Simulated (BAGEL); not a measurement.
# One shape, several levels: BNH4 (SMILES BN)

Aim: a comparison of 6 runs (HF/STO-3G, HF/3-21G, HF/def2-SVP, B3LYP/6-31G*, B3LYP/6-31+G*, PBE0/def2-SVP) of BNH4. 

The calculation is run with BAGEL 1.2.2.

3 further runs of the same task are left out: 3 set aside as unsound or not needed.

## (1) The structure to begin with

BNH4 has 6 atoms, charge 0, and is taken as a singlet. As SMILES, `BN`. Geometry: relaxed at PBE0-D4/def2-TZVP.

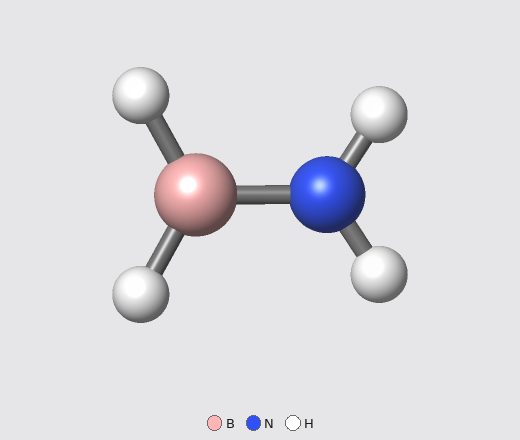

The structure, seen from a chosen angle (boron pink, nitrogen blue, hydrogen white).

## (2) The energy at HF/STO-3G (run 1)

Contents of hf.json:

```json
{ "bagel" : [

{
  "title" : "molecule",
  "basis" : "sto-3g",
  "df_basis" : "qzvpp-jkfit",
  "angstrom" : false,
  "geometry" : [
    { "atom" : "B", "xyz" : [    -0.24226289,    -1.28425787,    -0.04837699 ] },
    { "atom" : "N", "xyz" : [     0.27608899,     1.28010048,     0.02040904 ] },
    { "atom" : "H", "xyz" : [     0.42670016,    -2.58514534,     1.67713194 ] },
    { "atom" : "H", "xyz" : [    -1.34548500,    -2.13293388,    -1.83152256 ] },
    { "atom" : "H", "xyz" : [    -0.22979070,     2.48253321,    -1.36211459 ] },
    { "atom" : "H", "xyz" : [     1.19430691,     2.11913888,     1.45754576 ] }
  ]
},

{ "title" : "hf", "df" : false },

{ "title" : "print", "file" : "orbitals.molden", "orbitals" : true }

]}
```

Launch:

```bash
$ BAGEL_NUM_THREADS=1 BAGEL hf.json > hf.out
```

What it wrote:

```text
* using 1 threads per process

  ===============================================================
  ===============================================================

  *** Geometry ***

  { "atom" : "B", "xyz" : [     -0.242263,     -1.284258,     -0.048377 ] },
  { "atom" : "N", "xyz" : [      0.276089,      1.280100,      0.020409 ] },
  { "atom" : "H", "xyz" : [      0.426700,     -2.585145,      1.677132 ] },
  { "atom" : "H", "xyz" : [     -1.345485,     -2.132934,     -1.831523 ] },
  { "atom" : "H", "xyz" : [     -0.229791,      2.482533,     -1.362115 ] },
  { "atom" : "H", "xyz" : [      1.194307,      2.119139,      1.457546 ] },

  Number of auxiliary basis functions:      224

  Since a DF basis is specified, we compute 2- and 3-index integrals:
    o Being stored without compression. Storage requirement is 0.000 GB

  Number of basis functions:       14
  Number of electrons      :       16

    * METHOD: MOLECULE                             0.04

  *** RHF ***

  === Nuclear Repulsion ===
    32.3160930549

      * DIIS with orbital gradients will be used.

  === RHF iteration (sto-3g) ===
      0        -80.28413555          0.04815170           0.02
      1        -80.44640514          0.01560990           0.02
      2        -80.46145269          0.00454703           0.02
      3        -80.46344018          0.00101053           0.02
      4        -80.46357256          0.00026154           0.02
      5        -80.46358180          0.00002459           0.02
      6        -80.46358186          0.00000265           0.02
      7        -80.46358186          0.00000040           0.02
      8        -80.46358186          0.00000005           0.01
      9        -80.46358186          0.00000000           0.01
    * SCF iteration converged.

    * Permanent dipole moment:
           (   -0.134971,    -0.668344,    -0.017924) a.u.

    * METHOD: HF                                   0.21

    * METHOD: PRINT                                0.00

  ===============================================================
```

Run time: 0.85 s. Hardware: 1 thread of AMD EPYC 7R43 (Zen 3), shared host; peak memory 0.077 GiB.

## (3) The energy at HF/3-21G (run 2)

Contents of calc.json:

```json
{ "bagel" : [

{
  "title" : "molecule",
  "basis" : "3-21g",
  "df_basis" : "qzvpp-jkfit",
  "angstrom" : true,
  "geometry" : [
    { "atom" : "B", "xyz" : [   -0.128200,   -0.679600,   -0.025600 ] },
    { "atom" : "N", "xyz" : [    0.146100,    0.677400,    0.010800 ] },
    { "atom" : "H", "xyz" : [    0.225800,   -1.368000,    0.887500 ] },
    { "atom" : "H", "xyz" : [   -0.712000,   -1.128700,   -0.969200 ] },
    { "atom" : "H", "xyz" : [   -0.121600,    1.313700,   -0.720800 ] },
    { "atom" : "H", "xyz" : [    0.632000,    1.121400,    0.771300 ] }
  ]
},
{ "title" : "hf", "charge" : 0, "df" : false },
{ "title" : "print", "file" : "orbitals.molden", "orbitals" : true }

]}
```

Launch:

```bash
$ BAGEL_NUM_THREADS=1 BAGEL calc.json > calc.out
```

What it wrote:

```text
* using 1 threads per process

  ===============================================================
  ===============================================================

  *** Geometry ***

  { "atom" : "B", "xyz" : [     -0.242263,     -1.284258,     -0.048377 ] },
  { "atom" : "N", "xyz" : [      0.276089,      1.280100,      0.020409 ] },
  { "atom" : "H", "xyz" : [      0.426700,     -2.585145,      1.677132 ] },
  { "atom" : "H", "xyz" : [     -1.345485,     -2.132934,     -1.831523 ] },
  { "atom" : "H", "xyz" : [     -0.229791,      2.482533,     -1.362115 ] },
  { "atom" : "H", "xyz" : [      1.194307,      2.119139,      1.457546 ] },

  Number of auxiliary basis functions:      224

  Since a DF basis is specified, we compute 2- and 3-index integrals:
    o Being stored without compression. Storage requirement is 0.001 GB

  Number of basis functions:       26
  Number of electrons      :       16

    * METHOD: MOLECULE                             0.05

  *** RHF ***

  === Nuclear Repulsion ===
    32.3160930479

      * DIIS with orbital gradients will be used.

  === RHF iteration (3-21g) ===
      0        -77.64740296          0.05923591           0.01
      1        -80.60821845          0.09689714           0.01
      2        -80.94724979          0.04310881           0.01
      3        -81.03985108          0.00735726           0.01
      4        -81.04289766          0.00147224           0.01
      5        -81.04307909          0.00042568           0.01
      6        -81.04309298          0.00006342           0.01
      7        -81.04309362          0.00000942           0.01
      8        -81.04309363          0.00000165           0.01
      9        -81.04309363          0.00000023           0.01
     10        -81.04309363          0.00000005           0.01
     11        -81.04309363          0.00000001           0.01
     12        -81.04309363          0.00000000           0.01
    * SCF iteration converged.

    * Permanent dipole moment:
           (   -0.161003,    -0.797241,    -0.021365) a.u.

    * METHOD: HF                                   0.20

    * METHOD: PRINT                                0.00

  ===============================================================
```

Wall time 0.87 s (1 thread of AMD EPYC 7R43 (Zen 3), shared host); peak memory 0.077 GiB.

## (4) A single-point energy at HF/def2-SVP (run 3)

Contents of hf.json:

```json
{ "bagel": [

{
  "title": "molecule",
  "basis": "svp",
  "df_basis": "qzvpp-jkfit",
  "geometry": [
    { "atom": "B", "xyz": [ -0.24226289, -1.28425787, -0.04837699 ] },
    { "atom": "N", "xyz": [  0.27608899,  1.28010048,  0.02040904 ] },
    { "atom": "H", "xyz": [  0.42670016, -2.58514534,  1.67713194 ] },
    { "atom": "H", "xyz": [ -1.34548500, -2.13293388, -1.83152256 ] },
    { "atom": "H", "xyz": [ -0.22979070,  2.48253321, -1.36211459 ] },
    { "atom": "H", "xyz": [  1.19430691,  2.11913888,  1.45754576 ] }
  ]
},
{
  "title": "hf",
  "df": false
},
{
  "title": "print",
  "file": "orbitals.molden",
  "orbitals": true
}

]}
```

Launch:

```bash
$ BAGEL_NUM_THREADS=1 BAGEL hf.json > hf.out
```

What it wrote:

```text
* using 1 threads per process

  ===============================================================
  ===============================================================

  *** Geometry ***

  { "atom" : "B", "xyz" : [     -0.242263,     -1.284258,     -0.048377 ] },
  { "atom" : "N", "xyz" : [      0.276089,      1.280100,      0.020409 ] },
  { "atom" : "H", "xyz" : [      0.426700,     -2.585145,      1.677132 ] },
  { "atom" : "H", "xyz" : [     -1.345485,     -2.132934,     -1.831523 ] },
  { "atom" : "H", "xyz" : [     -0.229791,      2.482533,     -1.362115 ] },
  { "atom" : "H", "xyz" : [      1.194307,      2.119139,      1.457546 ] },

  Number of auxiliary basis functions:      224

  Since a DF basis is specified, we compute 2- and 3-index integrals:
    o Being stored without compression. Storage requirement is 0.004 GB

  Number of basis functions:       48
  Number of electrons      :       16

    * METHOD: MOLECULE                             0.09

  *** RHF ***

  === Nuclear Repulsion ===
    32.3160930549

      * DIIS with orbital gradients will be used.

  === RHF iteration (svp) ===
      0        -75.88910851          0.04098862           0.08
      1        -81.01951521          0.05347829           0.07
      2        -81.35823811          0.02208940           0.07
      3        -81.42459513          0.00820340           0.07
      4        -81.43376111          0.00209738           0.07
      5        -81.43454645          0.00049466           0.07
      6        -81.43460755          0.00008045           0.07
      7        -81.43461032          0.00001781           0.07
      8        -81.43461045          0.00000296           0.07
      9        -81.43461046          0.00000086           0.07
     10        -81.43461046          0.00000022           0.07
     11        -81.43461046          0.00000003           0.07
     12        -81.43461046          0.00000001           0.06
    * SCF iteration converged.

    * Permanent dipole moment:
           (   -0.149400,    -0.739757,    -0.019812) a.u.

    * METHOD: HF                                   1.06

    * METHOD: PRINT                                0.01

  ===============================================================
```

Wall time 1.8 s (1 thread of AMD EPYC 7R43 (Zen 3), shared host); peak memory 0.077 GiB.

Runs 4 to 5 aren't shown in full; the table further down has their settings and results.

## (5) Energy and gradient at PBE0/def2-SVP (density fitting with qzvpp-jkfit) (run 6)

Contents of dft.json:

```json
{ "bagel" : [

{
  "title" : "molecule",
  "basis" : "svp",
  "df_basis" : "qzvpp-jkfit",
  "angstrom" : "true",
  "geometry" : [
    { "atom" : "B", "xyz" : [   -0.128200,   -0.679600,   -0.025600 ] },
    { "atom" : "N", "xyz" : [    0.146100,    0.677400,    0.010800 ] },
    { "atom" : "H", "xyz" : [    0.225800,   -1.368000,    0.887500 ] },
    { "atom" : "H", "xyz" : [   -0.712000,   -1.128700,   -0.969200 ] },
    { "atom" : "H", "xyz" : [   -0.121600,    1.313700,   -0.720800 ] },
    { "atom" : "H", "xyz" : [    0.632000,    1.121400,    0.771300 ] }
  ]
},
{
  "title" : "force",
  "method" : [
    {
      "title" : "ks",
      "xc_func" : "pbe0"
    }
  ]
}

]}
```

Launch:

```bash
$ BAGEL_NUM_THREADS=1 BAGEL dft.json > dft.out
```

What it wrote:

```text
* using 1 threads per process

  ===============================================================
  ===============================================================

  *** Geometry ***

  { "atom" : "B", "xyz" : [     -0.242263,     -1.284258,     -0.048377 ] },
  { "atom" : "N", "xyz" : [      0.276089,      1.280100,      0.020409 ] },
  { "atom" : "H", "xyz" : [      0.426700,     -2.585145,      1.677132 ] },
  { "atom" : "H", "xyz" : [     -1.345485,     -2.132934,     -1.831523 ] },
  { "atom" : "H", "xyz" : [     -0.229791,      2.482533,     -1.362115 ] },
  { "atom" : "H", "xyz" : [      1.194307,      2.119139,      1.457546 ] },

  Number of auxiliary basis functions:      224

  Since a DF basis is specified, we compute 2- and 3-index integrals:
    o Being stored without compression. Storage requirement is 0.004 GB

  Number of basis functions:       48
  Number of electrons      :       16

    * METHOD: MOLECULE                             0.08

  The gradients will be computed analytically.

  *** Kohn-Sham DFT ***

    * Removing 8985 points whose weight is below 1.00e-10
    * Grid points: 80451

  === Nuclear Repulsion ===
    32.3160930479

       - DIIS with orbital gradients will be used.

  === KS iteration (pbe0 / svp) ===
      0        -67.97256583          0.17269794           0.15
      1        -67.58790905          0.14375179           0.13
      2        -67.81941310          0.17451324           0.10
      3        -80.76402813          0.08568327           0.12
      4        -81.55085307          0.04812801           0.11
      5        -81.52121146          0.05025853           0.20
      6        -81.51268066          0.05093329           0.10
      7        -81.86742468          0.00294945           0.10
      8        -81.86955208          0.00112897           0.10
      9        -81.86969580          0.00035707           0.10
     10        -81.86971199          0.00009940           0.10
     11        -81.86971332          0.00001616           0.10
     12        -81.86971335          0.00000117           0.10
     13        -81.86971335          0.00000031           0.10
     14        -81.86971335          0.00000002           0.10
     15        -81.86971335          0.00000001           0.10
    * SCF iteration converged.

    * Permanent dipole moment:
           (   -0.171850,    -0.850725,    -0.022787) a.u.

  * Nuclear energy gradient

    o Atom   0
        x         -0.0007245830
        y         -0.0035023187
        z         -0.0001078651
    o Atom   1
        x          0.0007120684
        y          0.0033008707
        z          0.0001615031
    o Atom   2
        x         -0.0017332098
        y          0.0036732738
        z         -0.0045847944
    o Atom   3
        x          0.0029849621
        y          0.0024713692
        z          0.0047581540
    o Atom   4
        x          0.0015036212
        y         -0.0034925201
        z          0.0040817596
    o Atom   5
        x         -0.0027416085
        y         -0.0024525010
        z         -0.0043059628
  * Gradient computed with                              1.86

    * METHOD: FORCE                                4.09

  ===============================================================
```

Wall time 4.8 s (1 thread of AMD EPYC 7R43 (Zen 3), shared host); peak memory 0.41 GiB.

## (6) All runs side by side

| run | level | integral approximation | Cartesian functions | energy (Eh) | dipole moment (D) | HOMO energy (eV) | LUMO energy (eV) | wall time |
| --- | --- | --- | --- | --- | --- | --- | --- | --- |
| 1 | HF/STO-3G | none | no | -80.463582 | 1.73 | -10.29 | 9.17 | 0.85 s |
| 2 | HF/3-21G | none | no | -81.043094 | 2.07 | -11.85 | 4.72 | 0.87 s |
| 3 | HF/def2-SVP | none | no | -81.434610 | 1.92 | -11.95 | 4.16 | 1.8 s |
| 4 | B3LYP/6-31G* (density fitting with qzvpp-jkfit, Cartesian functions) | qzvpp-jkfit | yes | -82.039245 | 2.14 | -8.04 | 0.71 | 2.9 s |
| 5 | B3LYP/6-31+G* (density fitting with qzvpp-jkfit, spherical functions) | qzvpp-jkfit | no | -82.044967 | 1.98 | -8.37 | -0.16 | 3.9 s |
| 6 | PBE0/def2-SVP (density fitting with qzvpp-jkfit) | qzvpp-jkfit | no | -81.869713 | 2.21 | – | – | 4.8 s |

## (7) Outcome

```
                       quantity         value
            run 6: total energy  -81.86971 Eh
           run 6: dipole moment        2.21 D
run 6: largest force on an atom    0.316 eV/Å
```

The dipole moment (its size) runs from 1.73 D (HF/STO-3G) to 2.21 D (PBE0/def2-SVP). The two ends differ in method and basis. Over runs 1, 2, 3, 4, 5 the HOMO–LUMO gap runs from 8.20 eV (B3LYP/6-31+G*) to 19.46 eV (HF/STO-3G). Totals of different functionals can't be ranked against each other. In run 1 the basis is minimal, so the values are rough. All runs together took 15 s, the longest 4.8 s.
